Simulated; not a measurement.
## Geometry relaxation, with input and output: TlGaF6 (part 1 of 2)

The run: geometry relaxation of TlGaF6 (8 atoms in the cell). Method and program: DFT, r2SCAN+rVV10, plane waves, PAW, no spin polarisation.

The structure was built on a prototype by a generator; it need not be a known phase. The geometry comes from this level: PBEsol.

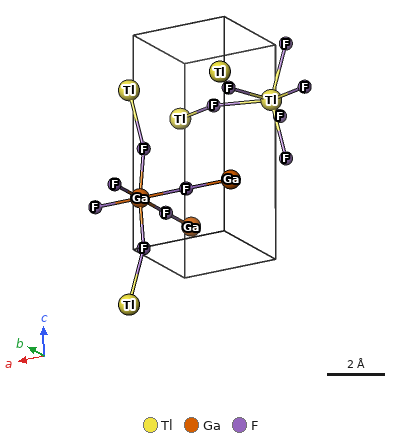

The structure as given in the input (ball-and-stick view of the cell of the calculation, seen at an oblique angle; bonded neighbours outside the cell are drawn too).

### Results in brief

```json
{"quantity": "outcome", "value": "converged"}
{"quantity": "space group (tolerance 0.01 Å)", "value": "Amm2 (38)"}
{"quantity": "electrons treated", "value": "68"}
{"quantity": "free energy", "value": "−20101.9106 eV"}
{"quantity": "Fermi energy", "value": "2.350 eV"}
{"quantity": "gap on the k-point mesh", "value": "2.03 eV"}
{"quantity": "pressure", "value": "−0.01 GPa"}
{"quantity": "final volume", "value": "118.73 Å³"}
{"quantity": "largest force (length of the vector) at the end", "value": "0.004 eV/Å"}
{"quantity": "final cell", "value": "a = 3.957 Å, b = 3.957 Å, c = 7.720 Å, α = 89.98°, β = 89.98°, γ = 100.79°"}
{"quantity": "hardware", "value": "4 threads of Intel Xeon (Sapphire Rapids), 32 GiB of memory available, shared host"}
{"quantity": "wall time", "value": "2.6 min (CPU time 10 min)"}
{"quantity": "peak memory", "value": "0.99 GiB"}
```

Spin–orbit coupling is left out, which matters for Tl.

### Input file
```yaml
crystal:
  lattice:
    - [2.6032937109, -3.0382908538, 0.0011519696]
    - [2.6032937109, 3.0382908538, 0.0011519696]
    - [0.0020637331, 0.0, 7.9594331326]
  atoms:
    - { symbol: Tl, position: [1.0301379715, 1.0301379715, 0.7416650866] }
    - { symbol: Ga, position: [-0.0464506618, -0.0464506618, 0.2417475272] }
    - { symbol: F, position: [0.4424808184, -0.0438759564, 0.2417786923] }
    - { symbol: F, position: [-0.0438759564, 0.4424808184, 0.2417786923] }
    - { symbol: F, position: [0.5700410705, 1.1939019167, 0.7417570248] }
    - { symbol: F, position: [1.1939019167, 0.5700410705, 0.7417570248] }
    - { symbol: F, position: [-0.0733625122, -0.0733625122, 0.4738829111] }
    - { symbol: F, position: [-0.0728716567, -0.0728716567, 1.009634021] }
kpoints:
  mp_grid: { grid: [6, 6, 4] }
hamiltonian:
  xc: r2scan
  dispersion: rvv10
scf:
  occupations: { method: fermi_dirac, width: 0.03 }
relax:
  f_tol: 0.01
  cell: {}
  max_steps: 120
output:
  write_density: true
  write_potential: true
  elf: true
  volumetric_format: npy
```

Command:
```bash
dft run input.yaml --threads 4 --pin off --max-ram 4608MiB --backend cpu --events-out ev --progress --plain --runs-dir out
```

### What the program printed
```
Engine: dft, x86_64-unknown-linux-gnu
Pseudopotentials: kind: paw
Pseudopotential: Tl, paw, valence charge 13, recommended cutoff 500 eV (meta_gga), Tl.paw
Pseudopotential: Ga, paw, valence charge 13, recommended cutoff 500 eV (meta_gga), Ga.paw
Pseudopotential: F, paw, valence charge 7, recommended cutoff 500 eV (meta_gga), F.paw
Functional definition: r2SCAN+rVV10
  parameter k0 = 0.174
  parameter k1 = 0.065
  parameter a1 = 4.9479
  exchange = r2scan_x(k0 = k0, k1 = k1, a1 = a1)
  correlation = r2scan_c + rvv10(11.95, 0.0093)
Crystal: 8 atoms, lattice volume = 125.911 Å³
Basis set: ecut = 500 eV, 3207 PW (Γ), exchange–correlation on 144×144×288 points (64 copies of the dense FFT grid, shifted against one another)
Bands: 42, of which v1, the nominal top of the filled ones, is band 34 counted from 1 (33 counted from 0)
Symmetry: 2 space group operations
Space group: Cm (ITA 8), of the structure as read, at distance tolerance 5.0e-5 Å
k-points: 47 of 144 (time reversal used)
Non-local potential: Tl, projectors of the file, l = 0: 2, l = 1: 2, l = 2: 2, l = 3: 1
Non-local potential: Ga, projectors of the file, l = 0: 2, l = 1: 2, l = 2: 3, l = 3: 1
Non-local potential: F, projectors of the file, l = 0: 2, l = 1: 2, l = 2: 1
PAW form: soft (Blöchl's): semilocal exchange-correlation on the pseudo side does not see the compensation charge
rVV10 density: all electrons in the spheres
PAW frozen core: Tl, regenerated for the run's functional (the file was generated under x = pbe(κ = 0.804, μ = 0.2195149727645171), c = pbe(β = 0.06672455060314922))
PAW frozen core: Ga, regenerated for the run's functional (the file was generated under x = pbe(κ = 0.804, μ = 0.2195149727645171), c = pbe(β = 0.06672455060314922))
PAW frozen core: F, regenerated for the run's functional (the file was generated under x = pbe(κ = 0.804, μ = 0.2195149727645171), c = pbe(β = 0.06672455060314922))
PAW one-centre angular grid: Tl, 590 points (default); XC on 160 Gauss nodes
PAW one-centre angular grid: Ga, 590 points (default); XC on 160 Gauss nodes
PAW one-centre angular grid: F, 302 points (default); XC on 160 Gauss nodes
Initial density: superposition of atomic densities (neutral atoms: chi_scale 0, normalization atom), corrected by the library's trained network
Initial wavefunctions: pseudopotential atomic-orbital guess
Functional: x = r2scan, c = r2scan + rvv10(b = 11.95, C = 0.0093); τ floored in thin density (d = 2e-4 eV/Å³)
SCF iter   1: F=—  HF=-20101.795658 eV  |F-HF|=—  |Δ(HF+E_count)|=         —  Δρ=1.19e-2  dr2=1.24e-1  dr2_τ=2.35e-1  ethr=1.77e-3  ⟨swp⟩=6.0  Hψ=7761  notcnv=0  defer=6
preconditioner: auto → Resta (q_TF=auto, 2.462 Å⁻¹)  ε∞=3.1  [insulator: Δε(μ)=2.179 eV  Ē_g=18.653 eV  σ=0.030 eV  W_gap=1.00  n_scr=34 (ndim 8)  ℏωp=27.3 eV  f_vac=0.282  D(μ)=0.00/eV (n_scr^D=0)  ε∞_Penn≈3.1]
SCF iter   2: F=—  HF=-20101.879794 eV  |F-HF|=—  |Δ(HF+E_count)|=   8.41e-2  Δρ=5.70e-3  dr2=1.92e-2  dr2_τ=2.52e-3  ethr=1.82e-4  ⟨swp⟩=3.0  Hψ=4360  notcnv=0  defer=128
SCF iter   3: F=—  HF=-20101.879038 eV  |F-HF|=—  |Δ(HF+E_count)|=   7.56e-4  Δρ=1.93e-3  dr2=3.41e-3  dr2_τ=2.86e-4  ethr=2.82e-5  ⟨swp⟩=2.0  Hψ=2094  notcnv=0  defer=128
SCF iter   4: F=—  HF=-20101.878478 eV  |F-HF|=—  |Δ(HF+E_count)|=   5.60e-4  Δρ=4.00e-4  dr2=1.50e-4  dr2_τ=2.19e-5  ethr=5.02e-6  ⟨swp⟩=2.2  Hψ=3012  notcnv=0  defer=128
SCF iter   5: F=—  HF=-20101.878490 eV  |F-HF|=—  |Δ(HF+E_count)|=   1.21e-5  Δρ=1.77e-4  dr2=3.17e-5  dr2_τ=3.18e-6  ethr=2.21e-7  ⟨swp⟩=2.0  Hψ=3302  notcnv=0  defer=128
SCF iter   6: F=—  HF=-20101.878490 eV  |F-HF|=—  |Δ(HF+E_count)|=   2.78e-8  Δρ=4.83e-5  dr2=3.87e-6  dr2_τ=3.24e-7  ethr=4.67e-8  ⟨swp⟩=2.0  Hψ=3288  notcnv=0  defer=128
SCF iter   7: F=—  HF=-20101.878491 eV  |F-HF|=—  |Δ(HF+E_count)|=   7.13e-7  Δρ=1.20e-5  dr2=2.87e-7  dr2_τ=2.32e-8  ethr=5.69e-9  ⟨swp⟩=2.1  Hψ=2802  notcnv=0  defer=128
SCF iter   8: F=-20101.878491 eV  HF=-20101.878491 eV  |F-HF|=4.71e-8  |Δ(HF+E_count)|=   2.47e-7  Δρ=6.91e-6  dr2=4.07e-8  dr2_τ=2.99e-9  ethr=1.47e-10  ⟨swp⟩=8.0  Hψ=12118  notcnv=0
SCF 1 converged in 8 iterations: F = -20101.878491 eV  dr2 = 4.07e-8
  greatest PAW one-centre occupation: 0.997 electrons in one spin orbital (limit 2), on the Ga atom at site 1 (counted from 0), in its partial waves of l = 2
relax step   1: F+E_penalty+E_count = -20101.87849080 eV  Δ(F+E_penalty+E_count) = +0.000e0 eV  max|allowed force component| = 1.189e-1 eV/Å  Δτ_max = 0.0000 Å  P = -1.642 GPa  Ω = 125.911 Å³  (8 SCF iters, dr2 threshold 1.00e-7 eV, accepted)
Crystal: 8 atoms, lattice volume = 124.109 Å³
Basis set: ecut = 500 eV, 3155 PW (Γ), exchange–correlation on 144×144×288 points (64 copies of the dense FFT grid, shifted against one another)
rVV10 density: all electrons in the spheres
Initial density: handed on by an earlier stage of this run
Initial wavefunctions: those handed on with the density
iter 1 solved again at ethr=1.51e-5 eV; its pass at ethr=3.10e-3 eV (dr2=1.03e-2 eV) is discarded
SCF iter   1: F=—  HF=-20101.885360 eV  |F-HF|=—  |Δ(HF+E_count)|=         —  Δρ=4.45e-3  dr2=1.06e-2  dr2_τ=7.88e-2  ethr=1.51e-5  ⟨swp⟩=2.4  Hψ=10061  notcnv=0
preconditioner: auto → Resta (q_TF=auto, 2.468 Å⁻¹)  ε∞=3.2  [insulator: Δε(μ)=2.006 eV  Ē_g=18.602 eV  σ=0.030 eV  W_gap=1.00  n_scr=34 (ndim 8)  ℏωp=27.5 eV  f_vac=0.282  D(μ)=0.00/eV (n_scr^D=0)  ε∞_Penn≈3.2]
SCF iter   2: F=—  HF=-20101.892322 eV  |F-HF|=—  |Δ(HF+E_count)|=   6.96e-3  Δρ=2.00e-3  dr2=1.69e-3  dr2_τ=2.06e-4  ethr=1.51e-5  ⟨swp⟩=3.1  Hψ=4151  notcnv=0
SCF iter   3: F=—  HF=-20101.892322 eV  |F-HF|=—  |Δ(HF+E_count)|=   5.09e-8  Δρ=4.95e-4  dr2=1.66e-4  dr2_τ=2.29e-5  ethr=2.49e-6  ⟨swp⟩=2.0  Hψ=3662  notcnv=0
SCF iter   4: F=—  HF=-20101.892352 eV  |F-HF|=—  |Δ(HF+E_count)|=   3.03e-5  Δρ=1.58e-4  dr2=2.93e-5  dr2_τ=2.29e-6  ethr=2.44e-7  ⟨swp⟩=2.0  Hψ=3102  notcnv=0
SCF iter   5: F=—  HF=-20101.892366 eV  |F-HF|=—  |Δ(HF+E_count)|=   1.32e-5  Δρ=4.57e-5  dr2=4.51e-6  dr2_τ=1.67e-7  ethr=4.32e-8  ⟨swp⟩=2.2  Hψ=3261  notcnv=0
SCF iter   6: F=-20101.892367 eV  HF=-20101.892367 eV  |F-HF|=3.22e-7  |Δ(HF+E_count)|=   1.51e-6  Δρ=1.77e-5  dr2=4.37e-7  dr2_τ=2.17e-8  ethr=1.18e-9  ⟨swp⟩=8.7  Hψ=15232  notcnv=0
SCF 2 converged in 6 iterations: F = -20101.892367 eV  dr2 = 4.37e-7
[... from here on the iterations of each SCF are left out, up to the last one ...]
relax step   2: F+E_penalty+E_count = -20101.89236745 eV  Δ(F+E_penalty+E_count) = -1.388e-2 eV  max|allowed force component| = 1.107e-1 eV/Å  Δτ_max = 0.0180 Å  P = -0.494 GPa  Ω = 124.109 Å³  energy of the carried Pulay correction = +1.320e-3 eV  (6 SCF iters, dr2 threshold 8.00e-7 eV, accepted)
Crystal: 8 atoms, lattice volume = 122.502 Å³
Basis set: ecut = 500 eV, 3099 PW (Γ), exchange–correlation on 144×144×288 points (64 copies of the dense FFT grid, shifted against one another)
rVV10 density: all electrons in the spheres
preconditioner: auto → Resta (q_TF=auto, 2.473 Å⁻¹)  ε∞=3.2  [insulator: Δε(μ)=2.001 eV  Ē_g=18.641 eV  σ=0.030 eV  W_gap=1.00  n_scr=34 (ndim 8)  ℏωp=27.7 eV  f_vac=0.277  D(μ)=0.00/eV (n_scr^D=0)  ε∞_Penn≈3.2]
SCF 3 converged in 7 iterations: F = -20101.899375 eV  dr2 = 3.43e-7
relax step   3: F+E_penalty+E_count = -20101.89937529 eV  Δ(F+E_penalty+E_count) = -7.008e-3 eV  max|allowed force component| = 7.106e-2 eV/Å  Δτ_max = 0.0438 Å  P = +0.241 GPa  Ω = 122.502 Å³  energy of the carried Pulay correction = +2.524e-3 eV  (7 SCF iters, dr2 threshold 7.67e-7 eV, accepted)
Crystal: 8 atoms, lattice volume = 120.786 Å³
Basis set: ecut = 500 eV, 3047 PW (Γ), exchange–correlation on 144×144×288 points (64 copies of the dense FFT grid, shifted against one another)
rVV10 density: all electrons in the spheres
preconditioner: auto → Resta (q_TF=auto, 2.479 Å⁻¹)  ε∞=3.2  [insulator: Δε(μ)=1.864 eV  Ē_g=18.591 eV  σ=0.030 eV  W_gap=1.00  n_scr=34 (ndim 8)  ℏωp=27.9 eV  f_vac=0.269  D(μ)=0.00/eV (n_scr^D=0)  ε∞_Penn≈3.2]
SCF 4 converged in 8 iterations: F = -20101.909405 eV  dr2 = 1.14e-7
relax step   4: F+E_penalty+E_count = -20101.90940524 eV  Δ(F+E_penalty+E_count) = -1.003e-2 eV  max|allowed force component| = 6.252e-2 eV/Å  Δτ_max = 0.1094 Å  P = +0.186 GPa  Ω = 120.786 Å³  energy of the carried Pulay correction = +3.839e-3 eV  (8 SCF iters, dr2 threshold 3.16e-7 eV, accepted)
Crystal: 8 atoms, lattice volume = 117.948 Å³
Basis set: ecut = 500 eV, 2991 PW (Γ), exchange–correlation on 144×144×288 points (64 copies of the dense FFT grid, shifted against one another)
rVV10 density: all electrons in the spheres
preconditioner: auto → Resta (q_TF=auto, 2.489 Å⁻¹)  ε∞=3.3  [insulator: Δε(μ)=1.583 eV  Ē_g=18.535 eV  σ=0.030 eV  W_gap=1.00  n_scr=32 (ndim 8)  ℏωp=28.2 eV  f_vac=0.251  D(μ)=0.00/eV (n_scr^D=0)  ε∞_Penn≈3.3]
SCF 5 converged in 9 iterations: F = -20101.912423 eV  dr2 = 6.82e-8
relax step   5: F+E_penalty+E_count = -20101.91242305 eV  Δ(F+E_penalty+E_count) = -3.018e-3 eV  max|allowed force component| = 1.908e-1 eV/Å  Δτ_max = 0.1913 Å  P = -0.326 GPa  Ω = 117.948 Å³  energy of the carried Pulay correction = +6.083e-3 eV  (9 SCF iters, dr2 threshold 2.44e-7 eV, accepted)
Crystal: 8 atoms, lattice volume = 118.075 Å³
Basis set: ecut = 500 eV, 2999 PW (Γ), exchange–correlation on 144×144×288 points (64 copies of the dense FFT grid, shifted against one another)
rVV10 density: all electrons in the spheres
preconditioner: auto → Resta (q_TF=auto, 2.489 Å⁻¹)  ε∞=3.3  [insulator: Δε(μ)=2.016 eV  Ē_g=18.623 eV  σ=0.030 eV  W_gap=1.00  n_scr=32 (ndim 8)  ℏωp=28.2 eV  f_vac=0.253  D(μ)=0.00/eV (n_scr^D=0)  ε∞_Penn≈3.3]
SCF 6 converged in 6 iterations: F = -20101.917141 eV  dr2 = 2.82e-7
  Residual-converged pass: ⟨swp⟩=1.0  Hψ=2164  notcnv=0  max |occ|·‖R‖ = 7.1e-9 eV (tolerance 1.0e-8 eV)  dr2=2.82e-7  dr2_τ=1.94e-8  dr2_onsite=8.58e-8  max |Δocc| = 5.5e-26
relax step   6: F+E_penalty+E_count = -20101.91714054 eV  Δ(F+E_penalty+E_count) = -4.717e-3 eV  max|allowed force component| = 1.950e-2 eV/Å  Δτ_max = 0.0304 Å  P = +0.058 GPa  Ω = 118.075 Å³  energy of the carried Pulay correction = +5.981e-3 eV  (6 SCF iters, dr2 threshold 8.00e-7 eV, accepted)
Crystal: 8 atoms, lattice volume = 118.419 Å³
Basis set: ecut = 500 eV, 3007 PW (Γ), exchange–correlation on 144×144×288 points (64 copies of the dense FFT grid, shifted against one another)
rVV10 density: all electrons in the spheres
preconditioner: auto → Resta (q_TF=auto, 2.487 Å⁻¹)  ε∞=3.3  [insulator: Δε(μ)=2.053 eV  Ē_g=18.618 eV  σ=0.030 eV  W_gap=1.00  n_scr=32 (ndim 8)  ℏωp=28.1 eV  f_vac=0.255  D(μ)=0.00/eV (n_scr^D=0)  ε∞_Penn≈3.3]
SCF 7 converged in 8 iterations: F = -20101.917068 eV  dr2 = 3.18e-9
relax step   7: F+E_penalty+E_count = -20101.91706750 eV  Δ(F+E_penalty+E_count) = +7.304e-5 eV  max|allowed force component| = 2.857e-3 eV/Å  Δτ_max = 0.0141 Å  P = -0.009 GPa  Ω = 118.419 Å³  energy of the carried Pulay correction = +5.705e-3 eV  (8 SCF iters, dr2 threshold 2.38e-8 eV, accepted)
Basis set: ecut = 500 eV, 3007 PW (Γ), exchange–correlation on 144×144×256 points (64 copies of the dense FFT grid, shifted against one another)
rVV10 density: all electrons in the spheres
Initial wavefunctions: pseudopotential atomic-orbital guess (no wavefunctions were taken with the density)
preconditioner: auto → Resta (q_TF=auto, 2.487 Å⁻¹)  ε∞=3.3  [insulator: Δε(μ)=2.033 eV  Ē_g=18.629 eV  σ=0.030 eV  W_gap=1.00  n_scr=32 (ndim 8)  ℏωp=28.1 eV  f_vac=0.254  D(μ)=0.00/eV (n_scr^D=0)  ε∞_Penn≈3.3]
SCF 8 converged in 7 iterations: F = -20101.910503 eV  dr2 = 4.33e-11
relax step   8: F+E_penalty+E_count = -20101.91050341 eV  Δ(F+E_penalty+E_count) = +6.564e-3 eV  max|allowed force component| = 2.893e-3 eV/Å  Δτ_max = 0.0000 Å  P = +0.023 GPa  Ω = 118.419 Å³  stress off target by 6.90e-2 GPa  SCF on the basis re-selected at this cell (its energy is not comparable with the rows above)  (7 SCF iters)
basis re-selected at this cell: Δ(F+E_penalty+E_count) = +6.564e-3 eV, ΔP = +0.032 GPa vs the last step (what re-selecting the basis moved, of the pressure what is left beyond the Pulay correction that the steps carried, after the strain that the cell walked since its last selection, with what the two solves' SCF thresholds leave and, on support functions, any second-order correction that the steps lacked; it is no measure of the basis error at this ecutwfc). The dense FFT grid was sized anew with the basis: this SCF ran on 36×36×64 points, the steps before it on 36×36×72, so part of this shift can come from that change (see relax.cell in the input reference). This SCF's stress stands 6.90e-2 GPa from its target on what of the cell is left free (relax.cell.stress_tol is 5.00e-2 GPa) and its largest allowed force component is 2.89e-3 eV/Å (relax.f_tol is 1.00e-2 eV/Å): not within both, so this SCF does not close the relaxation
Crystal: 8 atoms, lattice volume = 118.736 Å³
rVV10 density: all electrons in the spheres
preconditioner: auto → Resta (q_TF=auto, 2.486 Å⁻¹)  ε∞=3.3  [insulator: Δε(μ)=2.045 eV  Ē_g=18.613 eV  σ=0.030 eV  W_gap=1.00  n_scr=32 (ndim 8)  ℏωp=28.1 eV  f_vac=0.256  D(μ)=0.00/eV (n_scr^D=0)  ε∞_Penn≈3.3]
SCF 9 converged in 8 iterations: F = -20101.910340 eV  dr2 = 3.24e-9
relax step   9: F+E_penalty+E_count = -20101.91034044 eV  Δ(F+E_penalty+E_count) = +1.630e-4 eV  max|allowed force component| = 1.246e-2 eV/Å  Δτ_max = 0.0151 Å  P = -0.012 GPa  Ω = 118.736 Å³  energy of the carried Pulay correction = -2.459e-4 eV  (8 SCF iters, dr2 threshold 1.19e-8 eV, accepted)
Crystal: 8 atoms, lattice volume = 118.748 Å³
rVV10 density: all electrons in the spheres
preconditioner: auto → Resta (q_TF=auto, 2.486 Å⁻¹)  ε∞=3.3  [insulator: Δε(μ)=2.034 eV  Ē_g=18.624 eV  σ=0.030 eV  W_gap=1.00  n_scr=32 (ndim 8)  ℏωp=28.1 eV  f_vac=0.256  D(μ)=0.00/eV (n_scr^D=0)  ε∞_Penn≈3.3]
SCF 10 converged in 6 iterations: F = -20101.910329 eV  dr2 = 2.27e-9
relax step  10: F+E_penalty+E_count = -20101.91032895 eV  Δ(F+E_penalty+E_count) = +1.149e-5 eV  max|allowed force component| = 1.390e-2 eV/Å  Δτ_max = 0.0032 Å  P = +0.005 GPa  Ω = 118.748 Å³  energy of the carried Pulay correction = -2.561e-4 eV  (6 SCF iters, dr2 threshold 9.70e-9 eV, rejected (line search))
Crystal: 8 atoms, lattice volume = 118.727 Å³
rVV10 density: all electrons in the spheres
preconditioner: auto → Resta (q_TF=auto, 2.486 Å⁻¹)  ε∞=3.3  [insulator: Δε(μ)=2.030 eV  Ē_g=18.624 eV  σ=0.030 eV  W_gap=1.00  n_scr=32 (ndim 8)  ℏωp=28.1 eV  f_vac=0.256  D(μ)=0.00/eV (n_scr^D=0)  ε∞_Penn≈3.3]
SCF 11 converged in 8 iterations: F = -20101.910358 eV  dr2 = 2.06e-11
relax step  11: F+E_penalty+E_count = -20101.91035750 eV  Δ(F+E_penalty+E_count) = -1.706e-5 eV  max|allowed force component| = 4.195e-3 eV/Å  Δτ_max = 0.0016 Å  P = -0.005 GPa  Ω = 118.727 Å³  energy of the carried Pulay correction = -2.406e-4 eV  (8 SCF iters, accepted)
rVV10 density: all electrons in the spheres
iter 1 solved again at ethr=7.05e-8 eV; its pass at ethr=3.10e-3 eV (dr2=4.79e-5 eV) is discarded
SCF iter   1: F=—  HF=-20101.910605 eV  |F-HF|=—  |Δ(HF+E_count)|=         —  Δρ=1.40e-5  dr2=2.23e-8  dr2_τ=8.93e-8  ethr=7.05e-8  ⟨swp⟩=3.1  Hψ=13456  notcnv=0
preconditioner: auto → Resta (q_TF=auto, 2.486 Å⁻¹)  ε∞=3.3  [insulator: Δε(μ)=2.032 eV  Ē_g=18.624 eV  σ=0.030 eV  W_gap=1.00  n_scr=32 (ndim 8)  ℏωp=28.1 eV  f_vac=0.256  D(μ)=0.00/eV (n_scr^D=0)  ε∞_Penn≈3.3]
SCF iter   2: F=—  HF=-20101.910609 eV  |F-HF|=—  |Δ(HF+E_count)|=   4.56e-6  Δρ=7.32e-6  dr2=7.07e-9  dr2_τ=2.18e-8  ethr=3.28e-11  ⟨swp⟩=2.6  Hψ=3672  notcnv=0
SCF iter   3: F=—  HF=-20101.910609 eV  |F-HF|=—  |Δ(HF+E_count)|=   4.73e-9  Δρ=1.01e-6  dr2=2.78e-10  dr2_τ=3.21e-10  ethr=1.04e-11  ⟨swp⟩=2.0  Hψ=3479  notcnv=0
SCF iter   4: F=-20101.910609 eV  HF=-20101.910609 eV  |F-HF|=1.82e-11  |Δ(HF+E_count)|=  2.15e-10  Δρ=1.72e-7  dr2=1.51e-11  dr2_τ=6.38e-12  ethr=1.00e-12  ⟨swp⟩=6.4  Hψ=9698  notcnv=0
SCF 12 converged in 4 iterations: F = -20101.910609 eV  dr2 = 1.51e-11
relax step  12: F+E_penalty+E_count = -20101.91060929 eV  Δ(F+E_penalty+E_count) = -2.518e-4 eV  max|allowed force component| = 4.201e-3 eV/Å  Δτ_max = 0.0000 Å  P = -0.007 GPa  Ω = 118.727 Å³  stress off target by 1.07e-2 GPa  SCF on the basis re-selected at this cell (its energy is not comparable with the rows above)  (4 SCF iters)
```

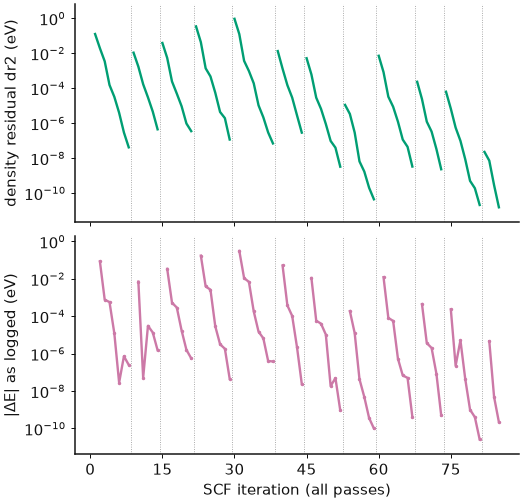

Convergence of the self-consistent field: density residual dr2 and size of the energy change against the SCF iteration. The dotted lines part the SCF passes of the relaxation: geometry steps, rejected trials and re-solves on a re-selected basis. The 12 passes take 4 to 9 iterations each, 85 in all.

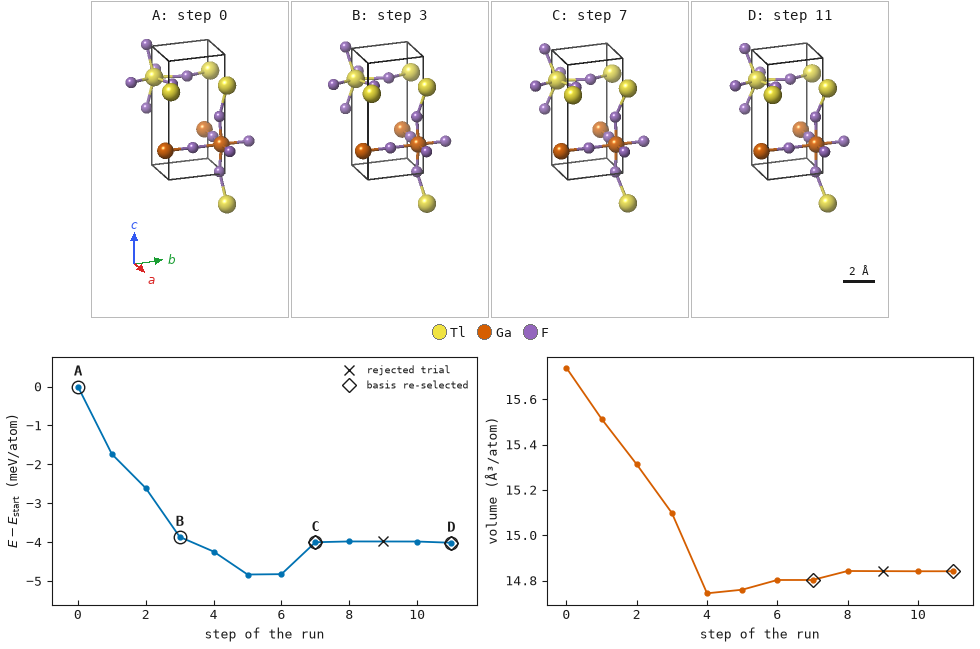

Frames of the relaxation (ball-and-stick view of the cell of the calculation, with bonded neighbours outside it, seen slightly off an axis) above the curves, on which the letters mark them (the first geometry is step 0 here and step 1 in the log).
